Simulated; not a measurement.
## Electron–phonon renormalisation of the gap of LuAs (invented, zincblende type)

Aim: by how much do lattice vibrations shift the gap of LuAs (invented, zincblende type) at 0 K and on heating? The cell was relaxed beforehand at this level; its volume lies 34.6 % under that of the starting entry.

Method: DFT LDA, scalar-relativistic, plane waves, PAW.

## (1) The structure

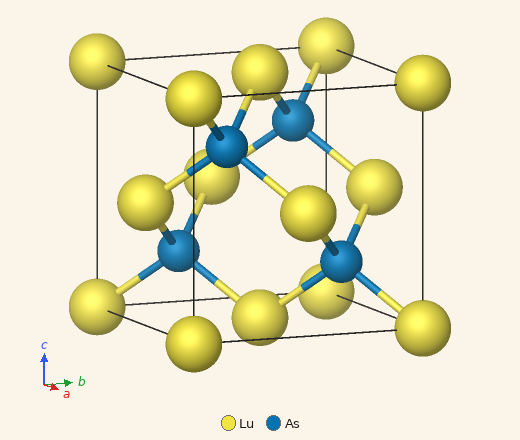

Start, viewed slightly off an axis; lutetium yellow, arsenic blue. This picture shows the conventional cell, with its axes. Bonds to atoms that aren't drawn are left out. Some periodic images of atoms are drawn too.

## (2) Tighter thresholds

The runs that follow take small differences, which need a base closer to rest than an ordinary relaxation gives.

input.yaml reads:

```yaml
crystal:
  lattice:
    - [0.0, 3.0979262006, 3.0979262006]
    - [3.0979262006, 0.0, 3.0979262006]
    - [3.0979262006, 3.0979262006, 0.0]
  atoms:
    - { symbol: Lu, position: [0.0, 0.0, 0.0] }
    - { symbol: As, position: [0.75, 0.75, 0.75] }
kpoints:
  mp_grid: { grid: [8, 8, 8] }
hamiltonian:
  xc: lda
scf:
  occupations: { method: fixed }
output:
  forces: true
  stress: true
  eigenvalues: true
relax:
  adjacent_minimum: "off"
  f_tol: 0.001
  max_steps: 60
  cell: { stress_tol: 0.01 }
```

Launch:

```
$ dft run input.yaml --threads 16 --pin off --max-ram 61440MiB --backend cuda --events-out ev --progress --plain --runs-dir out --max-vram 78GiB
```

Numbers of over 12 decimals in the logs are rounded to 6 here.

Log:

```text
Engine: dft, aarch64-unknown-linux-gnu
Pseudopotentials: kind: paw
Pseudopotential: Lu, paw, valence charge 25, recommended cutoff 420 eV (normal), Lu.paw
Pseudopotential: As, paw, valence charge 15, recommended cutoff 420 eV (normal), As.paw
Functional definition: SPW92
  exchange = slater_x
  correlation = pw_c
[...]
Crystal: 2 atoms, lattice volume = 59.463 Å³
Basis set: ecut = 420 eV, 1211 PW (Γ)
Bands: 24, of which v1, the nominal top of the filled ones, is band 20 counted from 1 (19 counted from 0)
Symmetry: 24 space group operations
Space group: F-43m (ITA 216), of the structure as read, at distance tolerance 3.9e-5 Å
k-points: 29 of 512 (time reversal used)
Non-local potential: Lu, projectors of the file, l = 0: 3, l = 1: 2, l = 2: 2, l = 3: 3
Non-local potential: As, projectors of the file, l = 0: 2, l = 1: 2, l = 2: 3, l = 3: 1
PAW form: soft (Blöchl's): semilocal exchange-correlation on the pseudo side does not see the compensation charge
PAW frozen core: Lu, regenerated for the run's functional, and the local potential with it (the file was generated under x = pbe(κ = 0.804, μ = 0.219515), c = pbe(β = 0.066725))
PAW frozen core: As, regenerated for the run's functional, and the local potential with it (the file was generated under x = pbe(κ = 0.804, μ = 0.219515), c = pbe(β = 0.066725))
PAW one-centre angular grid: Lu, 590 points (default); XC on 64 Gauss nodes
PAW one-centre angular grid: As, 590 points (default); XC on 64 Gauss nodes
Initial density: superposition of atomic densities (neutral atoms: chi_scale 0, normalization atom), corrected by the library's trained network
Initial wavefunctions: pseudopotential atomic-orbital guess
[...]
Functional: x = slater, c = lda
SCF iter   1: F=—  HF=-19268.373619 eV  |F-HF|=—  |Δ(HF+E_count)|=         —  Δρ=3.94e-3  dr2=4.52e-3  ethr=1.77e-3  ⟨swp⟩=5.0  Hψ=2928  notcnv=0  defer=41
preconditioner: auto → none  [insulator: Δε(μ)=1.448 eV  Ē_g=12.425 eV  n_scr=14 (ndim 8)  ℏωp=25.5 eV  f_vac=0.143  ε∞_Penn≈5.2]
SCF iter   2: F=—  HF=-19268.371802 eV  |F-HF|=—  |Δ(HF+E_count)|=   1.82e-3  Δρ=1.98e-3  dr2=1.15e-3  ethr=1.13e-5  ⟨swp⟩=3.1  Hψ=1761  notcnv=0  defer=55
[...]
SCF iter   6: F=-19268.371737 eV  HF=-19268.371737 eV  |F-HF|=1.03e-8  |Δ(HF+E_count)|=   3.32e-7  Δρ=1.19e-5  dr2=4.27e-8  ethr=2.50e-10  ⟨swp⟩=9.1  Hψ=5536  notcnv=0
SCF 1 converged in 6 iterations: F = -19268.371737 eV  dr2 = 4.27e-8
  greatest PAW one-centre occupation: 0.999 electrons in one spin orbital (limit 2), on the As atom at site 1 (counted from 0), in its partial waves of l = 2
relax step   1: F+E_penalty+E_count = -19268.37173669 eV  Δ(F+E_penalty+E_count) = +0.000e0 eV  max|allowed force component| = 1.902e-16 eV/Å  Δτ_max = 0.0000 Å  P = -0.042 GPa  Ω = 59.463 Å³  (6 SCF iters, dr2 threshold 1.00e-7 eV, accepted)
[...]
Crystal: 2 atoms, lattice volume = 59.390 Å³
[...]
iter 1 solved again at ethr=1.14e-8 eV; its pass at ethr=3.10e-3 eV (dr2=4.55e-6 eV) is discarded
SCF iter   1: F=—  HF=-19268.371755 eV  |F-HF|=—  |Δ(HF+E_count)|=         —  Δρ=5.86e-5  dr2=3.58e-6  ethr=1.14e-8  ⟨swp⟩=3.1  Hψ=3593  notcnv=0
preconditioner: auto → none  [insulator: Δε(μ)=1.465 eV  Ē_g=12.419 eV  n_scr=14 (ndim 8)  ℏωp=25.5 eV  f_vac=0.142  ε∞_Penn≈5.2]
SCF iter   2: F=—  HF=-19268.371754 eV  |F-HF|=—  |Δ(HF+E_count)|=   1.19e-6  Δρ=2.79e-5  dr2=4.24e-7  ethr=8.96e-9  ⟨swp⟩=2.0  Hψ=1078  notcnv=0
[...]
SCF iter   5: F=-19268.371754 eV  HF=-19268.371754 eV  |F-HF|=3.46e-10  |Δ(HF+E_count)|=   2.80e-9  Δρ=1.12e-6  dr2=7.41e-10  ethr=1.10e-11  ⟨swp⟩=9.3  Hψ=5081  notcnv=0
SCF 2 converged in 5 iterations: F = -19268.371754 eV  dr2 = 7.41e-10
relax step   2: F+E_penalty+E_count = -19268.37175409 eV  Δ(F+E_penalty+E_count) = -1.741e-5 eV  max|allowed force component| = 1.356e-16 eV/Å  Δτ_max = 0.0000 Å  P = +0.030 GPa  Ω = 59.390 Å³  energy of the carried Pulay correction = +1.463e-5 eV  (5 SCF iters, dr2 threshold 4.41e-9 eV, accepted)
[...]
Crystal: 2 atoms, lattice volume = 59.420 Å³
[...]
iter 1 solved again at ethr=1.95e-9 eV; its pass at ethr=3.10e-3 eV (dr2=7.79e-7 eV) is discarded
[...]
SCF iter   4: F=-19268.371751 eV  HF=-19268.371751 eV  |F-HF|=1.52e-9  |Δ(HF+E_count)|=   8.70e-9  Δρ=2.13e-6  dr2=1.60e-9  ethr=5.71e-12  ⟨swp⟩=8.2  Hψ=5864  notcnv=0
SCF 3 converged in 4 iterations: F = -19268.371751 eV  dr2 = 1.60e-9
relax step   3: F+E_penalty+E_count = -19268.37175082 eV  Δ(F+E_penalty+E_count) = +3.273e-6 eV  max|allowed force component| = 2.001e-16 eV/Å  Δτ_max = 0.0000 Å  P = -0.000 GPa  Ω = 59.420 Å³  energy of the carried Pulay correction = +8.512e-6 eV  (4 SCF iters, dr2 threshold 2.28e-9 eV, accepted)
[...]
iter 1 solved again at ethr=1.63e-8 eV; its pass at ethr=3.10e-3 eV (dr2=6.51e-6 eV) is discarded
SCF iter   1: F=—  HF=-19268.371700 eV  |F-HF|=—  |Δ(HF+E_count)|=         —  Δρ=2.75e-6  dr2=1.93e-9  ethr=1.63e-8  ⟨swp⟩=4.9  Hψ=5844  notcnv=0  defer=53
SCF iter   2: F=—  HF=-19268.371733 eV  |F-HF|=—  |Δ(HF+E_count)|=   3.30e-5  Δρ=1.24e-6  dr2=7.34e-10  ethr=4.84e-12  ⟨swp⟩=4.0  Hψ=2287  notcnv=0  defer=53
SCF iter   3: F=—  HF=-19268.371733 eV  |F-HF|=—  |Δ(HF+E_count)|=  6.08e-10  Δρ=7.81e-7  dr2=1.33e-10  ethr=1.83e-12  ⟨swp⟩=3.0  Hψ=1473  notcnv=0  defer=53
SCF iter   4: F=—  HF=-19268.371733 eV  |F-HF|=—  |Δ(HF+E_count)|=  4.73e-11  Δρ=3.04e-7  dr2=4.60e-11  ethr=3.33e-13 (applied; sched 1.00e-12)  ⟨swp⟩=3.1  Hψ=1733  notcnv=0  defer=53
SCF iter   5: F=—  HF=-19268.371733 eV  |F-HF|=—  |Δ(HF+E_count)|=  2.18e-11  Δρ=9.60e-8  dr2=3.19e-12  ethr=1.15e-13 (applied; sched 1.00e-12)  ⟨swp⟩=2.0  Hψ=1250  notcnv=0  defer=53
SCF iter   6: F=-19268.371733 eV  HF=-19268.371733 eV  |F-HF|=3.64e-12  |Δ(HF+E_count)|=  7.28e-12  Δρ=1.70e-8  dr2=1.20e-13  ethr=1.00e-12  ⟨swp⟩=11.7  Hψ=5614  notcnv=0
SCF 4 converged in 6 iterations: F = -19268.371733 eV  dr2 = 1.20e-13
relax step   4: F+E_penalty+E_count = -19268.37173334 eV  Δ(F+E_penalty+E_count) = +1.748e-5 eV  max|allowed force component| = 1.816e-16 eV/Å  Δτ_max = 0.0000 Å  P = -0.000 GPa  Ω = 59.420 Å³  stress off target by 1.89e-4 GPa  SCF on the basis re-selected at this cell (its energy is not comparable with the rows above)  (6 SCF iters)
basis re-selected at this cell: Δ(F+E_penalty+E_count) = +1.748e-5 eV, ΔP = -0.000 GPa vs the last step (what re-selecting the basis moved, of the pressure what is left beyond the Pulay correction that the steps carried, after the strain that the cell walked since its last selection, with what the two solves' SCF thresholds leave and, on support functions, any second-order correction that the steps lacked; it is no m [...]
SCF converged after 6 iterations
Free energy (F): -19268.371733 eV
Harris-Foulkes:  -19268.371733 eV  (|F-HF|=3.64e-12)
Internal energy: -19268.371733 eV  (E = F + TS)
E sigma→0 (E₀):  -19268.371733 eV
Fermi energy:    8.196929 eV
--- Per-component energies (eV) ---
  E_band       = -351.237202
  E_kinetic    = 524.308589
  E_local      = -9578.621994  (includes V_loc(G=0)·N_el)
  E_nonlocal   = -76.867496
  E_hartree    = 4273.391308
  E_xc         = -295.775678
  E_vxc        = -338.018675  (∫ρ·V_xc dr)
  E_paw        = -8890.428797  (= ΣΔE_a)
  E_vpaw       = 571.179706  (= ΣTr[D̂ρ^β])
  E_aug_tail   = 0.000049  (compensation charges beyond the density's cutoff)
  E_ewald      = -5228.771580
  E_core_change = 4.393865  (= ΣΔE_core)
  E_smearing   = -0.000000  (= −TS)
  E_closure    = -0.000000  (closes the sum)
  Σ components = -19268.371733   (vs F -19268.371733, Δ=0.00e0)
--- Forces (eV/Å), atoms counted from 1 ---
  atom   1  Lu    -0.00000000     0.00000000     0.00000000
  atom   2  As    -0.00000000    -0.00000000    -0.00000000
  max |Σ_I F_I| component: 3.40e-16 eV/Å
--- Stress (GPa, compression-positive) ---
       -0.000189      -0.000000      -0.000000
       -0.000000      -0.000189      -0.000000
       -0.000000       0.000000      -0.000189
  P = ⅓ Tr σ = -0.0002 GPa (-0.002 kbar)
--- Band table (eV; the first three rows and the last of 29) ---
  k-point 0: bands = [... 16 lower, 4.2094, 7.4352, 7.4352, 7.4352, 10.7826, 11.8231, 11.8231, 15.8729]
  k-point 1: bands = [... 16 lower, 4.2118, 7.0366, 7.4934, 7.4934, 11.4564, 11.7148, 11.7148, 15.2374]
  k-point 2: bands = [... 16 lower, 4.2151, 6.4068, 7.6168, 7.6168, 11.6427, 11.6427, 12.5789, 13.8035]
  k-point 28: bands = [... 16 lower, 4.2156, 6.5288, 6.6988, 8.0766, 9.8634, 11.7449, 12.4815, 13.2534]
--- Relaxed structure (3 steps of the walk, 3 accepted, 1 SCFs on fresh bases) ---
  F+E_penalty+E_count = -19268.37173334 eV   max|allowed force component| = 1.816e-16 eV/Å   (the final SCF, on the basis selected at the relaxed cell)
  cell:  # Å, volume = 59.4202 Å³
    - [0, 3.097191, 3.097191]
    - [3.097191, 0, 3.097191]
    - [3.097191, 3.097191, 0]
  atoms:
    - { symbol: Lu, position: [0, 0, 0] }
    - { symbol: As, position: [0.750000, 0.750000, 0.750000] }
```

Elapsed: 3.6 s, on 1 × NVIDIA GB200 with 16 threads of Arm Neoverse V2, shared host; peak memory 1 GiB; 4.3 s of CPU time.

Little changed from the start: no atom moved by 0.005 Å and no cell edge by 0.1 %.

Numbers from this step:

```yaml
free_energy: -19268.3717 eV
pressure: -1.89e-4 GPa
energy_per_atom: -9634.1859 eV
volume_per_atom: 29.71 Å³/atom
vbm_k: 0, -0.5, -0.5
cbm_k: 0, -0.5, -0.5
gap_on_the_ground_state_mesh: 1.466 eV
direct_gap_on_the_ground_state_mesh: 1.466 eV
```

## (3) Effective masses

The curvature is taken from levels at small steps around each extremum, in 13 directions and at two step lengths.

input.yaml reads:

```yaml
crystal:
  lattice:
    - [0.0, 3.0971913971, 3.0971913971]
    - [3.0971913971, 0.0, 3.0971913971]
    - [3.0971913971, 3.0971913971, 0.0]
  atoms:
    - { symbol: Lu, position: [0.0, 0.0, 0.0] }
    - { symbol: As, position: [0.75, 0.75, 0.75] }
kpoints:
  mp_grid: { grid: [8, 8, 8] }
hamiltonian:
  xc: lda
scf:
  occupations: { method: gaussian, width: 0.01 }
  n_extra_bands: 8
output:
  eigenvalues: true
  eigenstates:
    kpoints:
      - [0.0, -0.5, -0.5]
      - [0.0, -0.496056533, -0.496056533]
      - [0.003943467, -0.5, -0.496056533]
      - [0.003943467, -0.496056533, -0.5]
      - [0.002788452, -0.497211548, -0.494423096]
      - [-0.002788452, -0.497211548, -0.5]
      - [0.002788452, -0.494423096, -0.497211548]
      - [-0.002788452, -0.5, -0.497211548]
      [... 98 more points cut here ...]
checkpoint:
  read: start.run
  write: ck
  compress: false
  write_wavefunctions: false
  write_every: 100000
```

Log:

```text
[...]
device memory: the entry about to start is reckoned to put 1.1 GiB on a device that reports 141.1 GiB free (of which the cap on the GPU budget leaves the run 78.0 GiB)
GPU FFT provider: cuFFT
GPU libraries: cuBLAS 13.8.1, cuFFT 12.4.0, cuSOLVER 12.3.2
GPU matrix products: emulated (plane waves: as basis.precision tells), large ones in fixed point in workspaces of 1.00 GiB
Crystal: 2 atoms, lattice volume = 59.420 Å³
Basis set: ecut = 420 eV, 1211 PW (Γ)
Bands: 28, of which v1, the nominal top of the filled ones, is band 20 counted from 1 (19 counted from 0)
Symmetry: 24 space group operations
[...]
k-points: 29 of 512 (time reversal used)
[...]
Stability of the state it starts from, as read at its close in the unpolarized treatment: not read negative (Ritz values of 1 − χ₀K, real part plus size of imaginary part, from 1.1 to 2.8, by its mixing steps under the symmetry group of the SCF that read it)
[...]
GPU buffer pool allocated for 27000 grid points (all kernels)
GPU transforms: local potential and band sums: pruned to the plane-wave sphere, on 30×30×30
[...]
SCF iter   1: F=—  HF=-19268.371687 eV  |F-HF|=—  |Δ(HF+E_count)|=         —  Δρ=4.25e-7  dr2=6.82e-11  ethr=1.44e-8  ⟨swp⟩=4.9  Hψ=7626  notcnv=0
eigensolver tolerance schedule: the retry pair's looser diagonalisation over-reported the residual by 84649.29 of it (diagonalisation noise at 0.65 of the residual, at the tolerance the schedule requests for it); recorded, not acted on — ethr = c·dr2/N_el stays at c = 1.0e-1
[...]
SCF iter   2: F=-19268.371733 eV  HF=-19268.371733 eV  |F-HF|=1.75e-10  |Δ(HF+E_count)|=   4.64e-5  Δρ=3.28e-7  dr2=8.23e-11  ethr=1.00e-12  ⟨swp⟩=7.8  Hψ=4773  notcnv=0
SCF 1 converged in 2 iterations: F = -19268.371733 eV  dr2 = 8.23e-11
[...]
NSCF: frozen V_eff on 106 k-points, pencils in batches of 32, up to order 128
SCF converged after 2 iterations
Free energy (F): -19268.371733 eV
[...]
Internal energy: -19268.371733 eV  (E = F + TS)
E sigma→0 (E₀):  -19268.371733 eV
Fermi energy:    8.930042 eV
[...]
--- Band table (eV; the first three rows and the last of 29) ---
  k-point 0: bands = [... 16 lower, 4.2094, 7.4352, 7.4352, 7.4352, 10.7826, 11.8231, 11.8231, 15.8729, ... 4 higher]
  k-point 1: bands = [... 16 lower, 4.2118, 7.0367, 7.4934, 7.4934, 11.4564, 11.7148, 11.7148, 15.2374, ... 4 higher]
  k-point 2: bands = [... 16 lower, 4.2151, 6.4068, 7.6168, 7.6168, 11.6427, 11.6427, 12.5789, 13.8035, ... 4 higher]
  k-point 28: bands = [... 16 lower, 4.2156, 6.5288, 6.6988, 8.0766, 9.8634, 11.7449, 12.4815, 13.2534, ... 4 higher]
```

Elapsed: 1.9 s, on 1 × NVIDIA GB200 with 16 threads; peak memory 1 GiB.

Numbers from this step:

* gap: 1.466 eV
* least direct gap at the extrema: 1.466 eV

Principal masses from central differences at 0.008 and 0.03 1/Å; none where several bands meet, where no mass tensor could be fitted or where the gap at the point is too small for a parabola. Band extrema:

```csv
band,point,k1,k2,k3,valleys in the zone,degeneracy,E - E_VBM (eV),direct gap there (eV),m1 (m_e),m2 (m_e),m3 (m_e),DOS mass of one valley (m_e),conductivity mass (m_e),non-parabolicity (1/eV)
conduction,"(0,-0.5,-0.5)",0,-0.5,-0.5,3,1,1.466,1.466,1.65,1.84,1.84,1.77,1.77,-
valence,"(0,-0.5,-0.5)",0,-0.5,-0.5,3,2,0,1.466,-,-,-,-,-,-
```

Cartesian directions of the cell. Directional masses, by row:

```csv
band,point,branch from the edge,offset from the edge (eV),m along 100 (m_e),m along 010 (m_e),m along 001 (m_e),m along 110 (m_e),m along 101 (m_e),m along 011 (m_e),m along 111 (m_e)
conduction,"(0,-0.5,-0.5)",1,0,1.67,1.85,1.85,1.73,1.73,1.84,1.76
valence,"(0,-0.5,-0.5)",1,0,1.4,2.94,2.94,1.9,1.9,3.52,2.34
valence,"(0,-0.5,-0.5)",2,0,1.4,0.336,0.336,0.542,0.542,0.33,0.443
```

The refined gap is 1.466 eV, within a few meV of the value on the ground-state mesh. Spin–orbit coupling is left out, and with these heavy atoms it can move the edges and change the masses.

[end of part 1 of 3]

[Launcher and loader lines and one remark on files are left out of these logs.]

[Logs are printed without paths, hosts, clocks, repeated set-up lines and the standing remarks that a program may print on its own settings, such as how far it seeks lower states.]

[Hosts, paths, dates, database ids (printed as entryN), source tags and the programs' standing remarks are cut or masked in the printed files.]
